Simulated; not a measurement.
# 1 ML Ni on Cu(111), hcp site, 3 substrate layers: parallel and opposed starts

A self-consistent run ends on one state, which hangs on the start. Several orders of 1 ML Ni on Cu(111), hcp site, 3 substrate layers are therefore started and their energies compared.

Calculated with an electronic-structure code; PBE; plane-wave spin-polarised DFT, collinear, PAW, relaxation of atoms; PAW set soft_1.

## Step 1: The structure

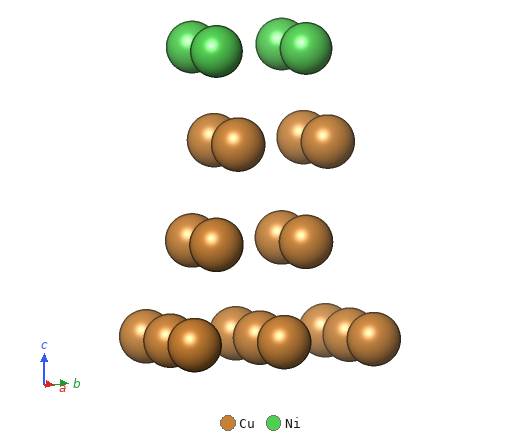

The cell as given, from the side, with the c axis up (copper orange, nickel green). 2×2×1 cells are drawn. Some periodic images of atoms are drawn too.

The cell holds 4 atoms: 3 Cu and 1 Ni. Cell: a = 2.556 Å, b = 2.556 Å, c = 20.215 Å, α = 90.0°, β = 90.0°, γ = 120.0°. pseudomorphic film on the measured substrate lattice, hard-sphere layer spacings, unrelaxed, 14 A of vacuum. Vacuum lies along c.

## Step 2: A first, coarse relaxation

The free atoms are relaxed at fixed cell.

Contents of input.yaml:

```yaml
crystal:
  lattice:
    - [2.556191, 0.0, 0.0]
    - [-1.278096, 2.213726, 0.0]
    - [0.0, 0.0, 20.214529]
  atoms:
    - { symbol: Cu, position: [0.0, 0.0, 0.346286] }
    - { symbol: Cu, position: [0.666667, 0.333333, 0.449534] }
    - { symbol: Cu, position: [0.333333, 0.666667, 0.552783] }
    - { symbol: Ni, position: [0.666667, 0.333333, 0.653714], spin: 1.0 }
magnetization:
  spin_polarized: true
kpoints:
  mp_grid: { grid: [12, 12, 1] }
hamiltonian:
  xc: pbe
  pseudopotentials: { kind: paw, paw: { folder: soft_1 } }
scf:
  occupations: { method: fermi_dirac, width: 0.05 }
  lower_state_search: "off"
relax:
  adjacent_minimum: "off"
  f_tol: 0.05
  max_steps: 40
```

Run with:

```bash
> dft run input.yaml --threads 4 --pin off --max-ram 8192MiB --backend cpu --events-out ev --progress --plain --runs-dir out
```

Numbers of over 12 decimals in the logs are rounded to 6 here.

The program printed:

```text
Warning: the atoms were moved onto the symmetric positions of the space group found under crystal.symmetry.tolerance 1.0e-5 (fractional; no operation is sought that the atoms, as they stand in a round, miss by more than twice it, and no atom is moved by as much as it), and the run uses the moved positions. Before a round's move an operation carried an atom to 3.20e-6 Å from where it should land, the largest such dist [...]
Engine: dft, aarch64-unknown-linux-gnu
Pseudopotentials: kind: paw
Pseudopotential: Cu, paw, valence charge 19, recommended cutoff 420 eV (normal), soft_1/Cu.paw
Pseudopotential: Ni, paw, valence charge 18, recommended cutoff 420 eV (normal), soft_1/Ni.paw
Functional definition: PBE
  parameter kappa = 0.804
  parameter beta = 0.066725
  exchange = pbe_x(kappa = kappa, mu = beta*pi^2/3)
  correlation = pbe_c(beta = beta)
Crystal: 4 atoms, lattice volume = 114.388 Å³
Basis set: ecut = 420 eV, 2269 PW (Γ), exchange–correlation on 36×36×288 points (8 copies of the dense FFT grid, shifted against one another)
Bands: 46, of which v1, the nominal top of the filled ones, is band 38 counted from 1 (37 counted from 0)
Symmetry: 6 space group operations
Space group: P3m1 (ITA 156), of the structure as read, at distance tolerance 4.9e-5 Å
Magnetic group: BNS 156.49 (UNI 1279), of the structure as read, at distance tolerance 4.9e-5 Å
k-points: 19 of 144 (time reversal used)
Non-local potential: Cu, projectors of the file, l = 0: 3, l = 1: 2, l = 2: 3, l = 3: 1
Non-local potential: Ni, projectors of the file, l = 0: 3, l = 1: 2, l = 2: 3, l = 3: 1
PAW form: soft (Blöchl's): semilocal exchange-correlation on the pseudo side does not see the compensation charge
PAW one-centre angular grid: Cu, 590 points (default); XC on 64 Gauss nodes
PAW one-centre angular grid: Ni, 590 points (default); XC on 64 Gauss nodes
Initial density: superposition of atomic densities (neutral atoms: chi_scale 0, normalization atom)
Starting moments: Σ|m| = 1 μB on 1 of 4 sites
Initial wavefunctions: pseudopotential atomic-orbital guess
Functional: x = pbe(κ = 0.804, μ = 0.219515), c = pbe(β = 0.066725)
SCF iter   1: F=—  HF=-25721.765132 eV  |F-HF|=—  |Δ(HF+E_count)|=         —  Δρ=1.63e-1 (↑1.22e-1 ↓1.63e-1)  dr2=1.59e2  dr2_m=1.69e0  M=0.075 μB ∫|m|=0.096 μB  β_m=0.30  ethr=3.10e-3  ⟨swp⟩=8.2  Hψ=7743  notcnv=0  defer=8
preconditioner: auto → LDOS  [metal: Δε(μ)=0.054 eV  Ē_g=8.093 eV  σ=0.050 eV  W_gap=0.25  n_scr=16 (ndim 8)  ℏωp=22.8 eV  f_vac=0.537  D(μ)=5.60/eV (n_scr^D=48)]
spin=Collinear: LDOS preconditioning applied to the charge; magnetization (m = ρ↑ − ρ↓) channel mixes plain (no charge-response kernel on spin).
SCF iter   2: F=—  HF=-25715.831082 eV  |F-HF|=—  |Δ(HF+E_count)|=    5.93e0  Δρ=3.93e-2 (↑3.93e-2 ↓2.50e-2)  dr2=2.11e1  dr2_m=1.91e-1  M=0.332 μB ∫|m|=0.421 μB  β_m=0.30  ethr=3.10e-3  ⟨swp⟩=3.4  Hψ=4230  notcnv=0  defer=72
preconditioner: auto → none  [insulator: Δε(μ)=0.111 eV  Ē_g=7.690 eV  σ=0.050 eV  W_gap=0.50  n_scr=16 (ndim 8)  ℏωp=22.8 eV  f_vac=0.540  D(μ)=1.87/eV (n_scr^D=10)  ε∞_Penn≈9.8]
SCF iter   3: F=—  HF=-25754.220278 eV  |F-HF|=—  |Δ(HF+E_count)|=    3.84e1  Δρ=3.26e-1 (↑3.26e-1 ↓3.07e-1)  dr2=2.51e3  dr2_m=1.05e-1  M=0.456 μB ∫|m|=0.478 μB  β_m=0.30  ethr=3.10e-3  ⟨swp⟩=6.5  Hψ=4875  notcnv=0  defer=60
SCF iter   4: F=—  HF=-25718.578433 eV  |F-HF|=—  |Δ(HF+E_count)|=    3.56e1  Δρ=1.04e-1 (↑6.76e-2 ↓1.04e-1)  dr2=1.46e2  dr2_m=5.30e-1  M=0.029 μB ∫|m|=0.079 μB  β_m=0.30  ethr=3.10e-3  ⟨swp⟩=4.3  Hψ=4346  notcnv=0  defer=36
SCF iter   5: F=—  HF=-25719.487019 eV  |F-HF|=—  |Δ(HF+E_count)|=   9.09e-1  Δρ=1.29e-1 (↑1.13e-1 ↓1.29e-1)  dr2=1.16e2  dr2_m=2.62e-1  M=0.014 μB ∫|m|=0.070 μB  β_m=0.30  ethr=3.10e-3  ⟨swp⟩=3.1  Hψ=3241  notcnv=0  defer=74
[...]
SCF iter  44: F=—  HF=-25714.064050 eV  |F-HF|=—  |Δ(HF+E_count)|=   2.94e-5  Δρ=5.00e-4 (↑5.00e-4 ↓4.78e-4)  dr2=9.69e-5  dr2_m=2.36e-4  M=0.609 μB ∫|m|=0.697 μB  β_m=0.31  ethr=9.61e-8  ⟨swp⟩=2.1  Hψ=2700  notcnv=0  defer=74
SCF iter  45: F=—  HF=-25714.064129 eV  |F-HF|=—  |Δ(HF+E_count)|=   7.89e-5  Δρ=2.13e-4 (↑2.10e-4 ↓2.13e-4)  dr2=6.65e-4  dr2_m=9.68e-6  M=0.609 μB ∫|m|=0.701 μB  β_m=0.24  ethr=9.61e-8  ⟨swp⟩=2.0  Hψ=2795  notcnv=0  defer=74
SCF iter  46: F=—  HF=-25714.064114 eV  |F-HF|=—  |Δ(HF+E_count)|=   1.48e-5  Δρ=1.15e-4 (↑7.72e-5 ↓1.15e-4)  dr2=2.79e-5  dr2_m=5.92e-6  M=0.615 μB ∫|m|=0.707 μB  β_m=0.26  ethr=8.33e-8  ⟨swp⟩=3.0  Hψ=6184  notcnv=0
iter 47 did not close the SCF: its close was put off for a magnetic moment that had not settled (scf_convergence_deferred on its scf_iter line)
SCF iter  47: F=-25714.064119 eV  HF=-25714.064118 eV  |F-HF|=2.19e-7  |Δ(HF+E_count)|=   4.38e-6  Δρ=6.62e-5 (↑4.65e-5 ↓6.62e-5)  dr2=3.40e-6  dr2_m=2.65e-6  M=0.614 μB ∫|m|=0.706 μB  β_m=0.40  ethr=3.73e-8  ⟨swp⟩=3.0  Hψ=4574  notcnv=0
iter 48 did not close the SCF: its close was put off for a magnetic moment that had not settled (scf_convergence_deferred on its scf_iter line)
SCF iter  48: F=-25714.064081 eV  HF=-25714.064124 eV  |F-HF|=4.26e-5  |Δ(HF+E_count)|=   5.25e-6  Δρ=9.66e-5 (↑3.85e-5 ↓9.66e-5)  dr2=4.51e-5  dr2_m=2.86e-6  M=0.613 μB ∫|m|=0.705 μB  β_m=0.35  ethr=4.53e-9  ⟨swp⟩=1.4  Hψ=4672  notcnv=0  recentre
SCF iter  49: F=—  HF=-25714.064126 eV  |F-HF|=—  |Δ(HF+E_count)|=   2.14e-6  Δρ=9.73e-5 (↑4.15e-5 ↓9.73e-5)  dr2=1.09e-4  dr2_m=1.91e-6  M=0.616 μB ∫|m|=0.707 μB  β_m=0.24  ethr=4.53e-9  ⟨swp⟩=2.0  Hψ=2516  notcnv=0  defer=74
SCF iter  50: F=-25714.064098 eV  HF=-25714.064125 eV  |F-HF|=2.68e-5  |Δ(HF+E_count)|=   9.50e-7  Δρ=6.91e-5 (↑2.80e-5 ↓6.91e-5)  dr2=2.81e-5  dr2_m=7.02e-7  M=0.615 μB ∫|m|=0.707 μB  ethr=4.53e-9  ⟨swp⟩=1.4  Hψ=4435  notcnv=0
SCF 1 converged in 50 iterations: F = -25714.064098 eV  dr2 = 2.81e-5
[...]
relax step   1: F+E_penalty+E_count = -25714.06409797 eV  Δ(F+E_penalty+E_count) = +0.000e0 eV  max|allowed force component| = 8.944e-2 eV/Å  Δτ_max = 0.0000 Å  (50 SCF iters, dr2 threshold 6.25e-5 eV, accepted)
[...]
relax step   2: F+E_penalty+E_count = -25714.06455166 eV  Δ(F+E_penalty+E_count) = -4.537e-4 eV  max|allowed force component| = 5.372e-2 eV/Å  Δτ_max = 0.0040 Å  (10 SCF iters, accepted)
[...]
relax step   3: F+E_penalty+E_count = -25714.06480571 eV  Δ(F+E_penalty+E_count) = -2.540e-4 eV  max|allowed force component| = 8.381e-4 eV/Å  Δτ_max = 0.0067 Å  (10 SCF iters, accepted)
SCF converged after 10 iterations
Magnetization: 0.6057 μB (37.8028 up, 37.1972 down)
Absolute magnetization: 0.7003 μB (∫|ρ↑−ρ↓|, with the PAW one-centre terms)
Spin contamination: 0.0311 ħ² per cell (⟨S²⟩ above its minimum at these occupations)
Per-site moments (μB) at R_I (Å): [(0.016314, 1.054429), (0.011283, 1.054429), (0.00699872, 1.034920), (0.592617, 1.034920)]
Free energy (F): -25714.064806 eV
Harris-Foulkes:  -25714.064806 eV  (|F-HF|=2.64e-8)
Internal energy: -25714.034167 eV  (E = F + TS)
E sigma→0 (E₀):  -25714.049486 eV
Entropy (-TS):   -0.030639 eV (-7.660 meV/atom)
Fermi energy:    3.878163 eV
--- Per-component energies (eV) ---
  E_band       = -2335.556884
  E_kinetic    = 1121.649441
  E_local      = -125909.678035  (includes V_loc(G=0)·N_el)
  E_nonlocal   = 2557.437257
  E_hartree    = 61567.932175
  E_xc         = -316.699505
  E_vxc        = -408.538951  (∫ρ·V_xc dr)
  E_paw        = -7106.624816  (= ΣΔE_a)
  E_vpaw       = -2832.310622  (= ΣTr[D̂ρ^β])
  E_aug_tail   = 0.003590  (compensation charges beyond the density's cutoff)
  E_ewald      = 42371.945725
  E_smearing   = -0.030639  (= −TS)
  E_closure    = -0.000000  (closes the sum)
  Σ components = -25714.064806   (vs F -25714.064806, Δ=0.00e0)
--- Forces (eV/Å), atoms counted from 1 ---
  atom   1  Cu    -0.00000000    -0.00000000     0.00028417
  atom   2  Cu    -0.00000000    -0.00000000     0.00079135
  atom   3  Cu     0.00000000     0.00000000    -0.00086263
  atom   4  Ni    -0.00000000    -0.00000000    -0.00031093
  max |Σ_I F_I| component: 9.81e-5 eV/Å
--- Relaxed structure (3 steps of the walk, 3 accepted, 0 SCFs on fresh bases) ---
  F+E_penalty+E_count = -25714.06480571 eV   max|allowed force component| = 8.381e-4 eV/Å
  atoms:
    - { symbol: Cu, position: [6.47630009075022e-17, -2.8014838889893544e-17, 0.345775] }
    - { symbol: Cu, position: [0.666667, 0.333333, 0.449560] }
    - { symbol: Cu, position: [0.333333, 0.666667, 0.553307] }
    - { symbol: Ni, position: [0.666667, 0.333333, 0.653676] }
```

It took 26 s on 4 threads of Arm Neoverse V2, shared host; peak memory 0.5 GiB; 100 s of CPU time.

The steps of the relaxation:

| step | energy less that of the first step (eV) | largest force component (eV/Å) |
| --- | --- | --- |
| 1 | 0.0000 | 0.0894 |
| 2 | -0.0005 | 0.0537 |
| 3 | -0.0007 | 0.0008 |

The run keeps the 6 symmetry operations that it works with, so distortions that break them were not tested.

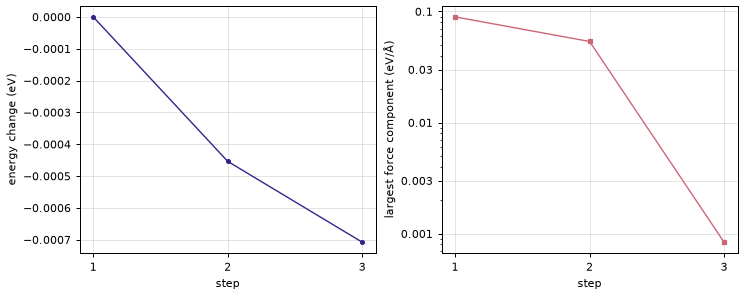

Energy and largest force along the relaxation.

The atoms that moved most (Å):

| atom | dx | dy | dz | length |
| --- | --- | --- | --- | --- |
| Cu3 | 0.000 | 0.000 | 0.011 | 0.011 |
| Cu1 | 0.000 | 0.000 | -0.010 | 0.010 |

From the first step to the last the energy fell by 0.001 eV, and the largest move was 0.011 Å (Cu3).

## Step 3: Relaxing the structure

Starting from the last geometry, the atoms are relaxed further.

input.yaml, the sections that differ from step 2:

```yaml
crystal:
  lattice:
    - [2.5561908, 2.9e-07, 0.0]
    - [-1.27809565, 2.21372603, 0.0]
    - [0.0, 0.0, 20.214529]
  atoms:
    - { symbol: Cu, position: [0.0, 0.0, 0.34577453] }
    - { symbol: Cu, position: [0.66666667, 0.33333333, 0.44955954] }
    - { symbol: Cu, position: [0.33333333, 0.66666667, 0.5533067] }
    - { symbol: Ni, position: [0.66666667, 0.33333333, 0.65367622], spin: 1.0 }
kpoints:
  mp_grid: { grid: [16, 16, 1] }
relax:
  adjacent_minimum: "off"
  f_tol: 0.01
  max_steps: 60
# magnetization, hamiltonian, scf: as in step 2
```

The program printed:

```text
[...]
Crystal: 4 atoms, lattice volume = 114.388 Å³
Basis set: ecut = 420 eV, 2269 PW (Γ), exchange–correlation on 36×36×288 points (8 copies of the dense FFT grid, shifted against one another)
Bands: 46, of which v1, the nominal top of the filled ones, is band 38 counted from 1 (37 counted from 0)
Symmetry: 6 space group operations
[...]
k-points: 30 of 256 (time reversal used)
[...]
Starting moments: Σ|m| = 1 μB on 1 of 4 sites
[...]
SCF iter   1: F=—  HF=-25721.775426 eV  |F-HF|=—  |Δ(HF+E_count)|=         —  Δρ=1.62e-1 (↑1.22e-1 ↓1.62e-1)  dr2=1.58e2  dr2_m=1.69e0  M=0.048 μB ∫|m|=0.105 μB  β_m=0.30  ethr=3.10e-3  ⟨swp⟩=8.4  Hψ=12164  notcnv=0  defer=19
[...]
SCF iter  13: F=—  HF=-25714.076883 eV  |F-HF|=—  |Δ(HF+E_count)|=   2.81e-4  Δρ=2.23e-3 (↑1.87e-3 ↓2.23e-3)  dr2=6.07e-4  dr2_m=4.39e-3  M=0.286 μB ∫|m|=0.421 μB  β_m=0.30  ethr=1.47e-7  ⟨swp⟩=2.0  Hψ=4645  notcnv=0  defer=122
[...]
spin-set hold released at iteration 13 (site moments contracting): the magnetisation degrees of freedom join the quasi-Newton model from the next iteration; the mixer history was flushed
SCF iter  14: F=—  HF=-25714.077130 eV  |F-HF|=—  |Δ(HF+E_count)|=   2.47e-4  Δρ=2.14e-3 (↑1.69e-3 ↓2.14e-3)  dr2=1.13e-3  dr2_m=3.82e-3  M=0.278 μB ∫|m|=0.411 μB  β_m=0.65  ethr=1.47e-7  ⟨swp⟩=2.0  Hψ=3171  notcnv=0  defer=122
[...]
SCF iter  25: F=-25714.078739 eV  HF=-25714.078739 eV  |F-HF|=2.00e-8  |Δ(HF+E_count)|=   8.88e-8  Δρ=4.84e-6 (↑2.89e-6 ↓4.84e-6)  dr2=3.63e-8  dr2_m=3.81e-9  M=0.156 μB ∫|m|=0.228 μB  ethr=2.56e-11  ⟨swp⟩=1.4  Hψ=7444  notcnv=0
SCF 1 converged in 25 iterations: F = -25714.078739 eV  dr2 = 3.63e-8
[...]
relax step   1: F+E_penalty+E_count = -25714.07873944 eV  Δ(F+E_penalty+E_count) = +0.000e0 eV  max|allowed force component| = 4.075e-2 eV/Å  Δτ_max = 0.0000 Å  (25 SCF iters, dr2 threshold 2.50e-6 eV, accepted)
[...]
relax step   2: F+E_penalty+E_count = -25714.07882877 eV  Δ(F+E_penalty+E_count) = -8.933e-5 eV  max|allowed force component| = 2.420e-2 eV/Å  Δτ_max = 0.0019 Å  (8 SCF iters, dr2 threshold 1.04e-7 eV, accepted)
[...]
relax step   3: F+E_penalty+E_count = -25714.07887670 eV  Δ(F+E_penalty+E_count) = -4.793e-5 eV  max|allowed force component| = 2.044e-4 eV/Å  Δτ_max = 0.0025 Å  (8 SCF iters, accepted)
SCF converged after 8 iterations
Magnetization: 0.1560 μB (37.5780 up, 37.4220 down)
Absolute magnetization: 0.2291 μB (∫|ρ↑−ρ↓|, with the PAW one-centre terms)
[...]
Per-site moments (μB) at R_I (Å): [(-0.00169749, 1.054429), (-0.00264831, 1.054429), (-0.00588751, 1.032764), (0.189729, 1.032764)]
Free energy (F): -25714.078877 eV
[...]
Internal energy: -25714.055373 eV  (E = F + TS)
E sigma→0 (E₀):  -25714.067125 eV
Entropy (-TS):   -0.023504 eV (-5.876 meV/atom)
Fermi energy:    3.852505 eV
[...]
--- Forces (eV/Å), atoms counted from 1 ---
  atom   1  Cu    -0.00000000     0.00000000     0.00016641
  atom   2  Cu     0.00000000     0.00000000    -0.00009196
  atom   3  Cu    -0.00000000    -0.00000000    -0.00018944
  atom   4  Ni     0.00000000     0.00000000     0.00017477
  max |Σ_I F_I| component: 5.98e-5 eV/Å
--- Relaxed structure (3 steps of the walk, 3 accepted, 0 SCFs on fresh bases) ---
  F+E_penalty+E_count = -25714.07887670 eV   max|allowed force component| = 2.044e-4 eV/Å
  atoms:
    - { symbol: Cu, position: [-6.481177116825062e-17, 2.7731195059047324e-17, 0.345919] }
    - { symbol: Cu, position: [0.666667, 0.333333, 0.449529] }
    - { symbol: Cu, position: [0.333333, 0.666667, 0.553410] }
    - { symbol: Ni, position: [0.666667, 0.333333, 0.653459] }
```

It took 27 s on 4 threads; peak memory 0.56 GiB.

No atom moved by 0.005 Å in the relaxation.

[end of part 1 of 2]

[Logs and program files are shortened in this print: banners, set-up blocks, solver, clock and traceback lines can be left out without a mark of their own.]

[Logs are printed without paths, hosts, clocks, repeated set-up lines and the standing remarks that a program may print on its own settings, such as how far it seeks lower states.]

[Hosts, paths, dates, database ids (printed as entryN), source tags and the programs' standing remarks are cut or masked in the printed files.]

[Where a cell is said to come from a database of computed structures, the database is the Materials Project.]
